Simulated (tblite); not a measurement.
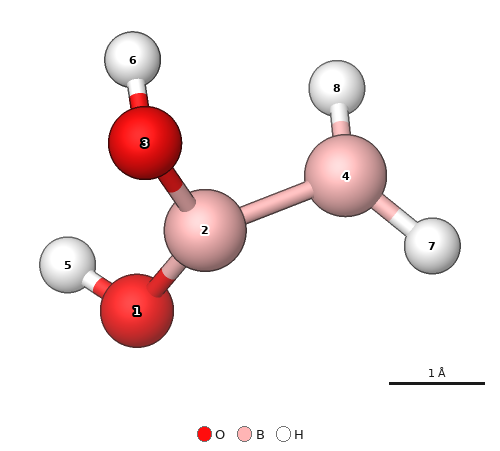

Fig. 1: The starting structure (ball-and-stick view, seen at a tilt; atoms are numbered from 1 in the order of the input). Bond lengths as drawn: B–B 1.67 Å, B–H 1.18 to 1.19 Å, B–O 1.45 to 1.46 Å and H–O 0.97 to 1.00 Å.

**Run report: B2H4O2, geometry relaxation (part 1 of 2)**

- system: B2H4O2, SMILES BB(O)O
- method: GFN2-xTB geometry optimisation, gas phase (tblite 0.8.0)

## The input
```
{"job": {"kind": "relax", "xc": "GFN2-xTB", "basis": "xTB"}, "charge": 0, "multiplicity": 1}
O     -1.077210    -1.242071    -0.257240
B     -0.315999    -0.243720     0.482082
O     -0.869763     0.993680     1.010212
B      1.274738    -0.050047     0.020048
H     -1.680568    -0.820896    -0.884821
H     -0.815508     1.691933     0.294946
H      2.056777    -0.879459     0.313709
H      1.399963     0.593070    -0.972221
```

The first line tells a small driver script what to run in tblite; the rest is the geometry in Å.

Run on 1 CPU thread, shared host.

Run as:
```bash
OMP_NUM_THREADS=1 python <driver script> task.json out
```

## Output
```
step      E/eV     max force
  0    -343.64629    2.248
  1    -343.86716    1.568
  2    -344.09900    1.445
  3    -344.19647    1.088
  4    -344.32775    1.038
  5    -344.39686    1.188
  6    -344.54653    1.675
  7    -344.64248    1.162
  8    -344.73938    0.997
  9    -344.80537    1.256
 10    -344.85551    1.153
 11    -344.92904    0.706
 12    -344.97290    0.639
 13    -345.01207    0.696
 14    -345.05143    0.823
 15    -345.06209    1.360
 16    -345.11105    0.478
 17    -345.12371    0.327
 18    -345.13237    0.241
 19    -345.13715    0.240
 20    -345.14281    0.200
 21    -345.14574    0.219
 22    -345.14884    0.236
 23    -345.15251    0.225
 24    -345.15733    0.205
 25    -345.16119    0.169
 26    -345.16325    0.123
 27    -345.16432    0.090
 28    -345.16522    0.094
 29    -345.16649    0.101
 30    -345.16779    0.101
 31    -345.16859    0.074
 32    -345.16896    0.057
 33    -345.16923    0.054
 34    -345.16965    0.064
 35    -345.17022    0.079
 36    -345.17079    0.077
 37    -345.17125    0.063
 38    -345.17171    0.075
 39    -345.17224    0.081
 40    -345.17286    0.072
 41    -345.17341    0.053
 42    -345.17378    0.067
 43    -345.17409    0.071
 44    -345.17452    0.063
 45    -345.17500    0.049
 46    -345.17532    0.038
 47    -345.17548    0.038
 48    -345.17561    0.034
 49    -345.17577    0.044
 50    -345.17607    0.052
 51    -345.17652    0.065
 52    -345.17682    0.045
 53    -345.17697    0.030
 54    -345.17705    0.029
 55    -345.17712    0.028
 56    -345.17726    0.031
 57    -345.17752    0.043
 58    -345.17793    0.050
 59    -345.17835    0.059
 60    -345.17867    0.061
 61    -345.17890    0.054
 62    -345.17909    0.040
 63    -345.17927    0.029
 64    -345.17938    0.048
 65    -345.17944    0.009
 66    -345.17945    0.003
```

## Trajectory as extended XYZ (Å, eV, eV/Å), 34 frames, from step=0 to step=66
```
8
Properties=species:S:1:pos:R:3:forces:R:3 step=0 energy=-343.64629
O    -1.0772   -1.2421   -0.2572    0.8980   1.9180   0.7550
B    -0.3160   -0.2437    0.4821   -0.6730   0.8380  -1.3560
O    -0.8698    0.9937    1.0102   -0.5080  -0.1210  -1.8560
B     1.2747   -0.0500    0.0200   -0.0210  -1.5860  -0.2550
H    -1.6806   -0.8209   -0.8848   -0.1730  -0.3430   0.7320
H    -0.8155    1.6919    0.2949   -0.0910  -1.1800   1.5300
H     2.0568   -0.8795    0.3137    0.3710   0.5670  -0.1130
H     1.4000    0.5931   -0.9722    0.1970  -0.0940   0.5620
8
Properties=species:S:1:pos:R:3:forces:R:3 step=2 energy=-344.09900
O    -1.0349   -1.1506   -0.2250   -0.3220  -0.3720  -0.7310
B    -0.3382   -0.1963    0.4151    1.1480   0.7910  -0.1020
O    -0.9048    0.9588    0.9454   -1.1490  -0.7270   0.4910
B     1.2673   -0.1238    0.0034   -0.2540  -0.1730  -0.3440
H    -1.6948   -0.8382   -0.8454   -0.5500  -0.1960   0.5790
H    -0.8175    1.6642    0.3437    0.1420   1.0930  -0.3760
H     2.0842   -0.8576    0.3104    0.7580  -0.2240   0.1180
H     1.4112    0.5860   -0.9408    0.2270  -0.1930   0.3660
8
Properties=species:S:1:pos:R:3:forces:R:3 step=4 energy=-344.32775
O    -1.0098   -1.1153   -0.2411    0.2050  -0.5530  -0.7140
B    -0.2943   -0.1270    0.3591   -0.6740  -0.4250   0.2440
O    -1.0035    0.9194    0.9098   -0.3690   0.7700  -0.5900
B     1.2598   -0.1880   -0.0275    0.9230   0.1640   0.0980
H    -1.7513   -0.8583   -0.7864   -0.4960  -0.0380   0.5650
H    -0.8113    1.6951    0.3785   -0.0430   0.1790   0.6700
H     2.1469   -0.8534    0.3138    0.0890  -0.1040  -0.0250
H     1.4359    0.5699   -0.8995    0.3650   0.0070  -0.2480
8
Properties=species:S:1:pos:R:3:forces:R:3 step=6 energy=-344.54653
O    -0.9654   -1.1183   -0.3237   -0.4710   0.5450  -0.3890
B    -0.3016   -0.0893    0.3186   -0.8600  -0.9810  -0.1170
O    -1.1364    0.9192    0.8287    0.9640   0.6400  -1.2110
B     1.3143   -0.2349   -0.0486   -0.1040   0.6400   0.6170
H    -1.8553   -0.8858   -0.6674    0.6200  -0.3260   0.7510
H    -0.8090    1.7620    0.4602   -0.3650  -0.5110   0.9110
H     2.2279   -0.8639    0.3173   -0.2570  -0.1140  -0.0320
H     1.4979    0.5534   -0.8784    0.4740   0.1060  -0.5290
8
Properties=species:S:1:pos:R:3:forces:R:3 step=8 energy=-344.73938
O    -0.9615   -1.1145   -0.3958   -0.6850   0.2900   0.1940
B    -0.3433   -0.1206    0.2990    0.3650   0.0720  -0.4360
O    -1.1714    0.9338    0.7422    0.6420  -0.2570  -0.7180
B     1.3476   -0.2151   -0.0288   -0.4800   0.5060   0.2860
H    -1.8981   -0.9138   -0.5669    0.3730  -0.2940   0.2250
H    -0.8172    1.8043    0.5352   -0.0380  -0.3320   0.5280
H     2.2579   -0.8802    0.3187   -0.4760   0.0940   0.0110
H     1.5583    0.5486   -0.8970    0.3000  -0.0800  -0.0890
8
Properties=species:S:1:pos:R:3:forces:R:3 step=10 energy=-344.85551
O    -0.9770   -1.0943   -0.4383   -0.7200  -0.6530   0.1330
B    -0.3500   -0.1287    0.2480    0.8800   0.6680  -0.3300
O    -1.1773    0.9170    0.6271    0.3930   0.8510  -0.1370
B     1.3477   -0.1799   -0.0019    0.0350   0.1600  -0.3240
H    -1.9339   -0.9523   -0.4693    0.2300  -0.1090  -0.0730
H    -0.8204    1.8269    0.6304   -0.1840  -1.0710   0.3480
H     2.2565   -0.8840    0.3210   -0.7040   0.2830   0.1210
H     1.6268    0.5379   -0.9101    0.0690  -0.1300   0.2630
8
Properties=species:S:1:pos:R:3:forces:R:3 step=12 energy=-344.97290
O    -0.9983   -1.1079   -0.4316    0.1310  -0.2960   0.3110
B    -0.3110   -0.1042    0.1947   -0.4520  -0.1400  -0.4160
O    -1.1486    0.9134    0.5642   -0.1540   0.3420   0.0430
B     1.3350   -0.1454   -0.0014    0.4050  -0.1020  -0.4830
H    -1.9520   -0.9736   -0.4335    0.1470   0.0590  -0.0180
H    -0.8190    1.8001    0.6899    0.1790  -0.1250   0.2700
H     2.2030   -0.8679    0.3302   -0.3800   0.0870   0.2970
H     1.6633    0.5279   -0.9058    0.1250   0.1740  -0.0030
8
Properties=species:S:1:pos:R:3:forces:R:3 step=14 energy=-345.05143
O    -1.0113   -1.1437   -0.4103    0.2000   0.0540   0.1670
B    -0.3089   -0.0900    0.1102   -0.5180  -0.1390   0.0170
O    -1.1370    0.9314    0.5060   -0.3600  -0.4420  -0.1510
B     1.3469   -0.1168   -0.0383   -0.4550  -0.1440  -0.2460
H    -1.9612   -0.9938   -0.3886    0.0810   0.0020  -0.0230
H    -0.8037    1.7723    0.7675    0.4150   0.4370   0.2440
H     2.1296   -0.8517    0.3665    0.2260  -0.2960   0.4720
H     1.7179    0.5347   -0.9064    0.4110   0.5280  -0.4800
8
Properties=species:S:1:pos:R:3:forces:R:3 step=16 energy=-345.11105
O    -1.0150   -1.1667   -0.3918   -0.0240   0.1000  -0.0290
B    -0.3274   -0.0833    0.0536   -0.0660   0.0950   0.3080
O    -1.1444    0.9473    0.4706   -0.1310  -0.2290  -0.0360
B     1.3433   -0.1097   -0.0793   -0.3070  -0.1250  -0.2020
H    -1.9616   -1.0080   -0.3577   -0.0480  -0.1000  -0.0340
H    -0.7839    1.7544    0.8227    0.2250   0.0240  -0.0210
H     2.0909   -0.8508    0.4104    0.0280  -0.0340   0.2410
H     1.7706    0.5593   -0.9218    0.3240   0.2690  -0.2270
8
Properties=species:S:1:pos:R:3:forces:R:3 step=18 energy=-345.13237
O    -1.0159   -1.1725   -0.3789   -0.0250   0.0920  -0.1010
B    -0.3381   -0.0753    0.0440    0.0760  -0.0380   0.1830
O    -1.1532    0.9514    0.4657   -0.0260  -0.1250   0.0470
B     1.3331   -0.1175   -0.1137    0.0770   0.0720  -0.0910
H    -1.9609   -1.0165   -0.3544   -0.1710  -0.1200  -0.0030
H    -0.7654    1.7386    0.8372    0.1270   0.0230  -0.0680
H     2.0705   -0.8472    0.4404   -0.1720   0.1660  -0.0240
H     1.8024    0.5814   -0.9335    0.1150  -0.0700   0.0560
8
Properties=species:S:1:pos:R:3:forces:R:3 step=20 energy=-345.14281
O    -1.0211   -1.1686   -0.3823   -0.0170   0.0260  -0.0460
B    -0.3386   -0.0788    0.0582   -0.0070  -0.0740  -0.1500
O    -1.1538    0.9479    0.4687    0.0420   0.0370   0.1910
B     1.3309   -0.1122   -0.1307    0.0730   0.0960   0.0330
H    -1.9702   -1.0287   -0.3557   -0.0630  -0.0730   0.0140
H    -0.7494    1.7310    0.8360    0.0390  -0.0120  -0.0830
H     2.0500   -0.8353    0.4511   -0.0830   0.1180  -0.0440
H     1.8247    0.5872   -0.9386    0.0150  -0.1190   0.0850
8
Properties=species:S:1:pos:R:3:forces:R:3 step=22 energy=-345.14884
O    -1.0278   -1.1685   -0.3861   -0.0230  -0.0290  -0.0540
B    -0.3389   -0.0839    0.0532   -0.0920   0.0680  -0.2060
O    -1.1480    0.9460    0.4757    0.0220  -0.0670   0.1610
B     1.3309   -0.0986   -0.1394   -0.0930   0.0090   0.0670
H    -1.9799   -1.0424   -0.3538    0.0180  -0.0330   0.0370
H    -0.7341    1.7246    0.8377    0.0660   0.0580  -0.0500
H     2.0259   -0.8200    0.4585    0.0770   0.0110   0.0480
H     1.8443    0.5853   -0.9391    0.0260  -0.0170  -0.0020
8
Properties=species:S:1:pos:R:3:forces:R:3 step=24 energy=-345.15733
O    -1.0388   -1.1708   -0.3952   -0.0760  -0.0380  -0.1210
B    -0.3480   -0.0822    0.0224   -0.0900   0.1490  -0.0500
O    -1.1410    0.9416    0.4985    0.0160  -0.1670   0.0390
B     1.3247   -0.0818   -0.1521   -0.1540  -0.0520   0.0170
H    -1.9938   -1.0669   -0.3460    0.0830  -0.0010   0.0640
H    -0.7041    1.7151    0.8404    0.0710   0.1020  -0.0180
H     1.9957   -0.7936    0.4763    0.1430  -0.0590   0.1340
H     1.8778    0.5810   -0.9376    0.0070   0.0670  -0.0640
8
Properties=species:S:1:pos:R:3:forces:R:3 step=26 energy=-345.16325
O    -1.0467   -1.1683   -0.4131   -0.0560   0.0180  -0.1080
B    -0.3602   -0.0764    0.0050    0.0330  -0.0010   0.0320
O    -1.1386    0.9330    0.5282    0.0510  -0.0220  -0.0130
B     1.3162   -0.0786   -0.1556   -0.0150  -0.0380  -0.0320
H    -2.0010   -1.0820   -0.3418    0.0390   0.0110   0.0620
H    -0.6824    1.7150    0.8301   -0.0140   0.0010  -0.0090
H     1.9930   -0.7771    0.4895    0.0250  -0.0180   0.1060
H     1.8921    0.5769   -0.9356   -0.0620   0.0490  -0.0370
8
Properties=species:S:1:pos:R:3:forces:R:3 step=28 energy=-345.16522
O    -1.0477   -1.1645   -0.4251   -0.0180   0.0490  -0.0380
B    -0.3607   -0.0773    0.0092    0.0620  -0.0680  -0.0170
O    -1.1377    0.9301    0.5339    0.0430   0.0380   0.0000
B     1.3156   -0.0840   -0.1519    0.0760  -0.0300  -0.0190
H    -2.0002   -1.0800   -0.3389   -0.0050   0.0110   0.0350
H    -0.6842    1.7196    0.8234   -0.0290  -0.0520  -0.0030
H     2.0043   -0.7790    0.4930   -0.0560   0.0470   0.0380
H     1.8831    0.5775   -0.9369   -0.0730   0.0050   0.0040
8
Properties=species:S:1:pos:R:3:forces:R:3 step=30 energy=-345.16779
O    -1.0543   -1.1582   -0.4447    0.0130   0.0180   0.0240
B    -0.3574   -0.0818    0.0010   -0.0020  -0.0340  -0.0330
O    -1.1289    0.9254    0.5365    0.0210   0.0080  -0.0030
B     1.3179   -0.0874   -0.1552    0.0660  -0.0180   0.0010
H    -2.0038   -1.0831   -0.3248   -0.0090   0.0380  -0.0020
H    -0.6802    1.7181    0.8238    0.0010  -0.0600   0.0030
H     2.0006   -0.7714    0.5107   -0.0510   0.0840  -0.0200
H     1.8785    0.5808   -0.9405   -0.0390  -0.0360   0.0300
8
Properties=species:S:1:pos:R:3:forces:R:3 step=32 energy=-345.16896
O    -1.0605   -1.1564   -0.4528    0.0170  -0.0300   0.0000
B    -0.3567   -0.0833   -0.0139   -0.0200  -0.0100   0.0060
O    -1.1206    0.9209    0.5388   -0.0140  -0.0200  -0.0160
B     1.3184   -0.0854   -0.1631   -0.0220  -0.0040   0.0060
H    -2.0080   -1.0884   -0.3154   -0.0070   0.0570  -0.0050
H    -0.6697    1.7103    0.8286    0.0290  -0.0220   0.0120
H     1.9851   -0.7571    0.5262    0.0170   0.0500  -0.0020
H     1.8843    0.5819   -0.9417    0.0000  -0.0200   0.0000
```

Run time: the GFN2-xTB geometry optimisation behind this (8 atoms in its input) took 0.61 s of wall time on one thread of Arm Neoverse V1. The machine was shared with other jobs.
